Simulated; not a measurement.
# From contact to tunnelling in a linear Hf chain, part 2 of 5

Wanted: the passage from contact to tunnelling in a linear Hf chain.

DFT PBE, plane waves, PAW; relaxation of a chain's period (the session's first sound run).

So far. Step 2 (Relaxation of atoms and period): The cell's length comes to 2.600 Å with an absolute moment of 0.17 μB a cell. That is -20 % against the start, more than a small adjustment.

## Step 3: The perfect wire

This step: DFT PBE, plane waves, PAW; channels and complex bands of a perfect chain.

At the relaxed period the Bloch states of the perfect chain are found at each energy: those that move forward count the open channels, and those that decay describe how a disturbance dies away inside the wire itself. An energy step of 0.035 eV is under the 0.039 eV that the program asks for its thermal average at 300 K.

Contents of input.yaml:

```yaml
crystal:
  lattice:
    - [7.5, 0.0, 0.0]
    - [0.0, 7.5, 0.0]
    - [0.0, 0.0, 2.600242519]
  atoms:
    - { symbol: Hf, position: [0.5, 0.5, 0.0], spin: 0.17 }
magnetization:
  spin_polarized: true
kpoints:
  mp_grid: { grid: [1, 1, 31] }
scf:
  occupations: { method: fermi_dirac, width: 0.05 }
hamiltonian:
  xc: pbe
output:
  transmission:
    e_range: [-2, 2]
    de: 0.035
    kmesh: [1, 1]
    reduced_basis: true
    leads: [[0, 0]]
```

On the command line:

```bash
$ dft run input.yaml --threads 4 --pin off --max-ram 8192MiB --backend cpu --events-out ev --progress --plain --runs-dir out
```

Numbers of over 12 decimals in the logs are rounded to 6 here.

Log:

```text
[...]
Crystal: 1 atoms, lattice volume = 146.264 Å³
Basis set: ecut = 420 eV, 2873 PW (Γ)
Bands: 18, of which v1, the nominal top of the filled ones, is band 13 counted from 1 (12 counted from 0)
Symmetry: 16 space group operations
[...]
k-points: 16 of 31
[...]
Starting moments: Σ|m| = 0.17 μB on 1 of 1 site
[...]
SCF iter   1: F=—  HF=-15717.083033 eV  |F-HF|=—  |Δ(HF+E_count)|=         —  Δρ=1.51e-2 (↑1.49e-2 ↓1.51e-2)  dr2=2.18e0  dr2_m=1.61e-3  M=0.071 μB ∫|m|=0.071 μB  β_m=0.30  ethr=3.10e-3  ⟨swp⟩=5.8  Hψ=2571  notcnv=0
[...]
SCF iter  13: F=-15717.178241 eV  HF=-15717.178241 eV  |F-HF|=2.73e-11  |Δ(HF+E_count)|=  8.29e-10  Δρ=1.61e-7 (↑1.44e-7 ↓1.61e-7)  dr2=4.47e-11  dr2_m=1.85e-11  M=0.215 μB ∫|m|=0.215 μB  ethr=2.29e-12  ⟨swp⟩=2.8  Hψ=1942  notcnv=0
SCF 1 converged in 13 iterations: F = -15717.178241 eV  dr2 = 4.47e-11
[...]
the search or the solves at the SCF's close seem to have found levels that the self-consistency loop had missed (the run counts 1). By its estimate they hold under 1e-12 electrons; where the run keeps them, the occupations were computed again with them
transmission: 8 of 48 steps passed
transmission: 12 of 48 steps passed
[...]
transmission: 48 of 48 steps passed
SCF converged after 13 iterations
Magnetization: 0.2151 μB (13.1075 up, 12.8925 down)
Absolute magnetization: 0.2161 μB (∫|ρ↑−ρ↓|, with the PAW one-centre terms)
[...]
Per-site moments (μB) at R_I (Å): [(0.076387, 1.072600)]
Free energy (F): -15717.178241 eV
[...]
Internal energy: -15717.156992 eV  (E = F + TS)
E sigma→0 (E₀):  -15717.167617 eV
Entropy (-TS):   -0.021249 eV (-21.249 meV/atom)
Fermi energy:    0.353823 eV
[...]
--- Band table (eV; the first three rows and the last of 32) ---
  k-point 0 ↑: bands = [... 9 lower, -12.1562, -11.9464, -3.5720, -0.7210, 0.2671, 0.4974, 1.4653, 1.4653, ... 1 higher]
  k-point 1 ↑: bands = [... 9 lower, -12.1549, -11.9497, -3.5144, -0.6790, 0.2838, 0.5136, 1.4603, 1.4603, ... 1 higher]
  k-point 2 ↑: bands = [... 9 lower, -12.1510, -11.9593, -3.3461, -0.5508, 0.3339, 0.5619, 1.4415, 1.4415, ... 1 higher]
  k-point 15 ↓: bands = [... 9 lower, -11.9997, -11.9997, -1.0035, -1.0035, 2.0063, 2.6561, 2.6995, 3.9509, ... 1 higher]
--- Transmission ---
  basis      : 497 plane waves across, 4 finite elements along
  points     : 1, standing for a mesh of 1 x 1
  filling    : by the input's occupations and mesh, since the crystals that have channels conduct as metals do. If one of these is a semiconductor, that mesh has misplaced its level
  energies   : 115 from -2.000000 to 1.990000 eV about the Fermi level, 0.035000 eV apart; the leads are filled to 0.000000 eV, and channels, transmission and decay are at -0.005000 eV
  crystal 0  : Hf1, at the sites [0, 0], period 2.6002 Å: whole cells are its period
    offset         : up to 0.0000 Å between an atom of the period and one for which it stands
    filled         : 11.8 meV over the level at which it is neutral
    channels       : 5.000000e0 up, 4.000000e0 down
    conductance    : 6.1811e14 S/m² at 300 K; may be off by some 0.0 % by where its bands' edges are placed, 0.2 % from the distance to neutral
```

The job ended after 31 s (4 threads of Arm Neoverse V2, shared host; peak memory 0.55 GiB).

In the SCF lines HF is the Harris–Foulkes energy and dr2 the Hartree energy of the density residual, in eV; the loop may stop once dr2 is under the threshold and the program's other checks hold. Hψ counts applications of the Hamiltonian.

This step gave:

- energy at zero smearing: -15717.1676 eV
- total moment: 0.2151 μB
- absolute moment: 0.2161 μB
- channels at the energy nearest the Fermi level, spin up: 5
- channels at the energy nearest the Fermi level, spin down: 4
- conductance of the lead as this run defines it: 4.487 G₀
- band gap: 0 eV

Open channels of the lead against energy, zero at the Fermi level:

```tsv
energy (eV)	spin up	spin down
-2.0000	1	1
-1.7550	1	1
-1.5100	1	1
-1.2650	3	3
-0.9850	4	3
-0.7400	4	4
-0.4950	4	4
-0.2500	4	4
-0.0050	5	4
0.2400	6	6
0.4850	6	6
0.7650	6	6
1.0100	6	6
1.2550	4	4
1.5000	4	4
1.7450	3	3
```

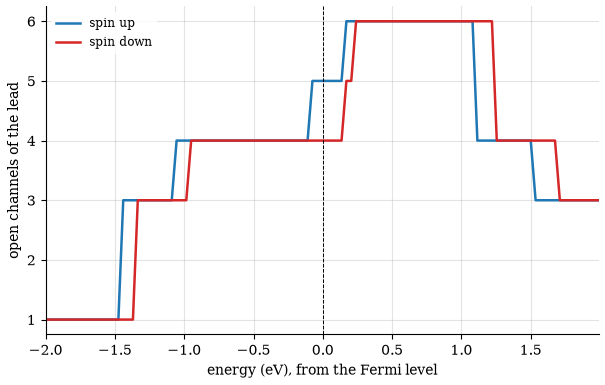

Open channels of the lead against energy.

Spin up; the slowest values at each energy, most degenerate partners merged, listed up to 1.5 1/Å. The Im kz of the slowest decaying states by energy, zero at the Fermi level:

```tsv
energy (eV)	decay 1 (Å⁻¹)	decay 2 (Å⁻¹)	decay 3 (Å⁻¹)	decay 4 (Å⁻¹)
-2.000	0.320	0.386	0.792	0.846
-1.510	0.110	0.257	0.690	0.750
-0.985	0.555	0.628	0.932	1.05
-0.495	0.379	0.479	0.851	0.990
-0.005	0.235	0.758	0.922	1.14
0.485	0.641	0.848	1.08	1.22
1.010	0.431	0.761	1.01	1.16
1.500	0.342	0.669	0.934	1.10
```

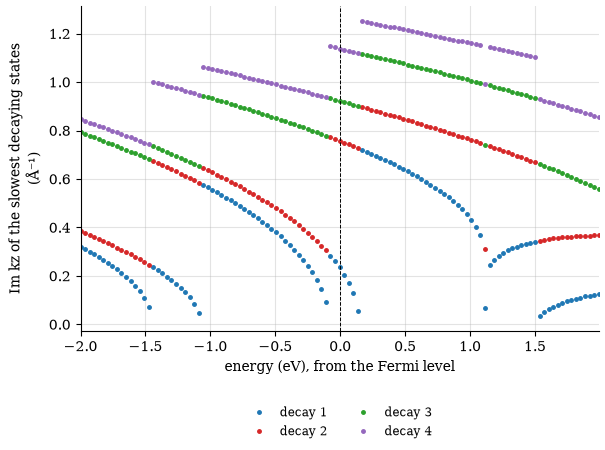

Im kz of the slowest decaying states against energy.

Spin down; the slowest values at each energy, most degenerate partners merged, listed up to 1.5 1/Å. Table of Im kz of the slowest decaying states by energy, zero at the Fermi level:

```tsv
energy (eV)	decay 1 (Å⁻¹)	decay 2 (Å⁻¹)	decay 3 (Å⁻¹)	decay 4 (Å⁻¹)
-2.000	0.341	0.415	0.832	0.856
-1.510	0.165	0.293	0.737	0.763
-0.985	0.0536	0.616	0.643	0.949
-0.495	0.469	0.500	0.870	0.997
-0.005	0.228	0.280	0.780	0.930
0.485	0.671	0.857	1.09	1.23
1.010	0.498	0.770	1.02	1.17
1.500	0.324	0.679	0.949	1.11
```

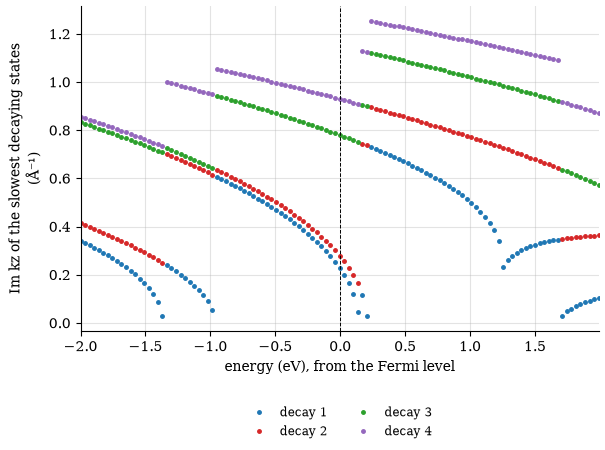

Im kz of the slowest decaying states against energy.

By hand: the program gives 6.1811 × 10^14 S/m² over the cell's cross-section of 56.25 Å² = 5.625 × 10^-19 m², so one cell conducts 3.477 × 10^-4 S. Divided by G0 = 2e²/h = 7.748 × 10^-5 S this is 4.49 G0, a resistance of 2.88 kΩ.

At the computed energy nearest the Fermi level there are 5 spin-up and 4 spin-down channels, and the thermal average gives 4.49 G₀.

## Step 4: Transmission between the leads, stretch of the bond -0.2 Å

This step: DFT PBE, plane waves, PAW; transmission of a junction in a chain.

System of this step: linear Hf chain. The cell holds 12 atoms: 12 Hf. Its edges and angles: a = 7.500 Å, b = 7.500 Å, c = 31.003 Å, α = 90.0°, β = 90.0°, γ = 90.0°. Vacuum lies along a and b. The structure's axis is c.

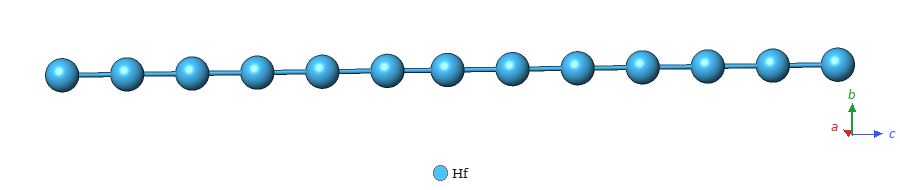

The cell of this step (hafnium blue). Some periodic images of atoms are drawn too.

The cell is now read as a scatterer between two semi-infinite leads, named by two sites one period apart. The scattering states in its self-consistent potential are matched to the leads' states at each energy. One point across is taken, as for a wire in vacuum.

Contents of input.yaml:

```yaml
crystal:
  lattice:
    - [7.5, 0.0, 0.0]
    - [0.0, 7.5, 0.0]
    - [0.0, 0.0, 31.0029102285]
  atoms:
    - { symbol: Hf, position: [0.5, 0.5, 0.0], spin: 0.17 }
    - { symbol: Hf, position: [0.5, 0.5, 0.083870917], spin: 0.17 }
    - { symbol: Hf, position: [0.5, 0.5, 0.167741835], spin: 0.17 }
    - { symbol: Hf, position: [0.5, 0.5, 0.251612752], spin: 0.17 }
    - { symbol: Hf, position: [0.5, 0.5, 0.335483669], spin: 0.17 }
    - { symbol: Hf, position: [0.5, 0.5, 0.419354586], spin: 0.17 }
    - { symbol: Hf, position: [0.5, 0.5, 0.496774496], spin: 0.17 }
    - { symbol: Hf, position: [0.5, 0.5, 0.580645414], spin: 0.17 }
    - { symbol: Hf, position: [0.5, 0.5, 0.664516331], spin: 0.17 }
    - { symbol: Hf, position: [0.5, 0.5, 0.748387248], spin: 0.17 }
    - { symbol: Hf, position: [0.5, 0.5, 0.832258165], spin: 0.17 }
    - { symbol: Hf, position: [0.5, 0.5, 0.916129083], spin: 0.17 }
magnetization:
  spin_polarized: true
kpoints:
  mp_grid: { grid: [1, 1, 4] }
scf:
  occupations: { method: fermi_dirac, width: 0.05 }
hamiltonian:
  xc: pbe
output:
  transmission:
    e_range: [-2, 2]
    de: 0.035
    kmesh: [1, 1]
    reduced_basis: true
    leads: [[11, 0]]
  dos: { projected: true, e_range: [-4, 3] }
  write_potential: true
  write_density: true
  volumetric_format: npy
```

Log:

```text
[...]
Crystal: 12 atoms, lattice volume = 1743.914 Å³
Basis set: ecut = 420 eV, 34127 PW (Γ)
Bands: 189, of which v1, the nominal top of the filled ones, is band 156 counted from 1 (155 counted from 0)
Symmetry: 16 space group operations
[...]
k-points: 3 of 4
[...]
Starting moments: Σ|m| = 2.04 μB on 12 of 12 sites
[...]
SCF iter   1: F=—  HF=-188603.910737 eV  |F-HF|=—  |Δ(HF+E_count)|=         —  Δρ=1.55e-2 (↑1.50e-2 ↓1.55e-2)  dr2=2.79e1  dr2_m=2.56e-2  M=0.533 μB ∫|m|=0.534 μB  β_m=0.30  ethr=3.10e-3  ⟨swp⟩=7.0  Hψ=3844  notcnv=0
[...]
SCF iter  24: F=-188606.007484 eV  HF=-188606.007484 eV  |F-HF|=9.87e-9  |Δ(HF+E_count)|=   3.41e-9  Δρ=2.63e-7 (↑2.63e-7 ↓1.39e-7)  dr2=1.17e-8  dr2_m=3.04e-10  M=2.215 μB ∫|m|=2.228 μB  ethr=6.94e-12  ⟨swp⟩=3.0  Hψ=2926  notcnv=0
SCF 1 converged in 24 iterations: F = -188606.007484 eV  dr2 = 1.17e-8
[...]
transmission: 78 of 468 steps passed
transmission: 117 of 468 steps passed
[...]
transmission: 468 of 468 steps passed
WARN: The output density's exchange-correlation potential varies sharply where the density is thin. Do not read a vacuum level from v_tot or v_xc, or from such a field of the output density. On a cell that repeats whose density bears no net charge and no dipole along the vacuum's axis use v_es (v_loc + v_h of the components); under efield.dipole_correction with no amplitude use v_es + v_field, which holds any externa [...]
SCF converged after 24 iterations
Magnetization: 2.2148 μB (157.1074 up, 154.8926 down)
Absolute magnetization: 2.2392 μB (∫|ρ↑−ρ↓|, with the PAW one-centre terms)
[...]
Per-site moments (μB) at R_I (Å): [(0.062535, 1.072600), (0.051597, 1.072600), (0.064081, 1.072600), (0.053390, 1.072600), (0.090465, 1.072600), (0.078251, 0.990100), (0.078251, 0.990100), (0.090465, 1.072600), (0.053390, 1.072600), (0.064081, 1.072600), (0.051597, 1.072600), (0.062535, 1.072600)]
Free energy (F): -188606.007484 eV
[...]
Internal energy: -188605.754067 eV  (E = F + TS)
E sigma→0 (E₀):  -188605.880776 eV
Entropy (-TS):   -0.253417 eV (-21.118 meV/atom)
Fermi energy:    0.369677 eV
[...]
--- Band table (eV; the first three rows and the last of 6) ---
  k-point 0 ↑: bands = [... 152 lower, 0.0370, 0.0821, 0.2878, 0.3973, 0.4251, 0.4726, 0.4726, 0.5146, ... 29 higher]
  k-point 1 ↑: bands = [... 152 lower, -0.0989, 0.2393, 0.2930, 0.3060, 0.3060, 0.3631, 0.3691, 0.4744, ... 29 higher]
  k-point 2 ↑: bands = [... 152 lower, 0.0757, 0.0757, 0.1268, 0.1268, 0.3007, 0.3421, 0.5373, 0.5380, ... 29 higher]
  k-point 2 ↓: bands = [... 152 lower, 0.1489, 0.1489, 0.2220, 0.2220, 0.5090, 0.5251, 0.5892, 0.5900, ... 29 higher]
--- Transmission ---
  basis      : 497 plane waves across, 39 finite elements along
  points     : 1, standing for a mesh of 1 x 1
[...]
crystal 0  : Hf1, at the sites [11, 0], period 2.6002 Å, over 31.20 Å; its Hamiltonian steps by up to 22.5 meV
[...]
filled         : 2.8 meV under the level at which it is neutral
    channels       : 5.000000e0 up, 4.000000e0 down
[...]
junction   : crystal 0 to crystal 0, -0.60 to 27.80 Å
    transmission   : 4.408036e0 up, 3.829738e0 down
    error estimate : 2.284777e-3 up, 7.443615e-4 down from the reduction of the transverse basis, at the most 1.659703e-2 at 1.045000 eV
    conductance    : 5.6542e14 S/m² at 300 K (5.6697e14 on every other energy)
    error estimate : 0.3 % from the energy spacing and 0.0 % from band edges of the leads and from resonances (wavevectors taken as independent; lower de), 0.0 % from the reduction of the transverse basis, 3.0 % from the steps of its leads' Hamiltonians or their offsets (lay more layers), 0.2 % from the distance to neutral
    resistance     : 1.1282e-4 Ω µm² beyond half of each lead's own
```

The job ended after 4 min (4 threads; peak memory 5.6 GiB; 15 min of CPU time).

This step gave:

| Item | Value |
| --- | --- |
| energy at zero smearing | -188605.8808 eV |
| total moment | 2.215 μB |
| absolute moment | 2.239 μB |
| transmission at the energy nearest the Fermi level, spin up | 4.408 |
| transmission at the energy nearest the Fermi level, spin down | 3.830 |
| step of the lead's Hamiltonian | 22.5 meV |
| conductance of the lead as this run defines it | 4.469 G₀ |
| conductance of the junction | 4.105 G₀ |

Table of transmission by energy, zero at the Fermi level:

```tsv
energy (eV)	spin up	spin down
-2.0000	0.998	1.000
-1.7550	1.000	0.999
-1.5100	0.993	0.998
-1.2650	2.39	2.51
-0.9850	3.30	2.00
-0.7400	3.69	3.68
-0.4950	3.82	3.70
-0.2500	3.83	3.73
-0.0050	4.41	3.83
0.2400	5.61	5.86
0.4850	5.73	5.77
0.6250	5.78	5.71
0.7650	5.73	5.66
1.0100	5.55	5.72
1.2550	3.52	3.66
1.5000	3.06	3.40
1.6050	2.59	3.17
1.7450	2.54	2.63
```

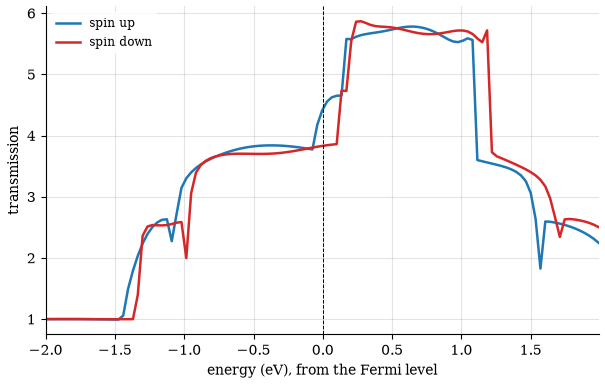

Transmission against energy.

Open channels of the lead against energy, zero at the Fermi level:

```tsv
energy (eV)	spin up	spin down
-2.0000	1	1
-1.7550	1	1
-1.5100	1	1
-1.2650	3	3
-0.9850	4	3
-0.7400	4	4
-0.4950	4	4
-0.2500	4	4
-0.0050	5	4
0.2400	6	6
0.4850	6	6
0.7650	6	6
1.0100	6	6
1.2550	4	4
1.5000	4	4
1.7450	3	3
```

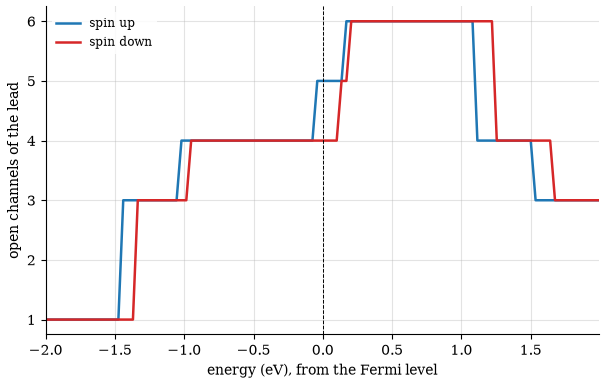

Open channels of the lead against energy.

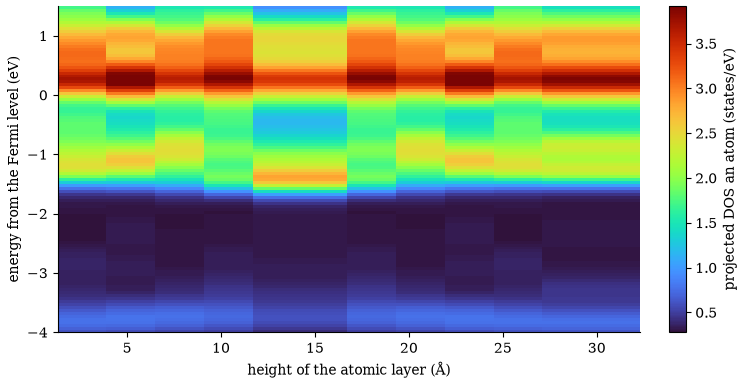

Projected DOS an atom over height of the atomic layer and energy from the Fermi level. Layers: Hf Hf Hf Hf Hf Hf Hf Hf Hf Hf Hf Hf (hydrogen named only where alone); broadened by a Gaussian of 0.15 eV, since few k-points sample the long cell.

By hand: the program gives 5.6542 × 10^14 S/m² over the cell's cross-section of 56.25 Å² = 5.625 × 10^-19 m², so one cell conducts 3.180 × 10^-4 S. Divided by G0 = 2e²/h = 7.748 × 10^-5 S this is 4.10 G0, a resistance of 3.14 kΩ.

The conductance is 4.10 G₀, with 5 spin-up and 4 spin-down channels open in the lead. The lead's Hamiltonian steps by 22.5 meV, which the program lets pass, though it counts in the error estimate.

[end of part 2 of 5]

[Logs are printed without paths, hosts, clocks, repeated set-up lines and the standing remarks that a program may print on its own settings, such as how far it seeks lower states.]

[Hosts, paths, dates, database ids (printed as entryN), source tags and the programs' standing remarks are cut or masked in the printed files.]
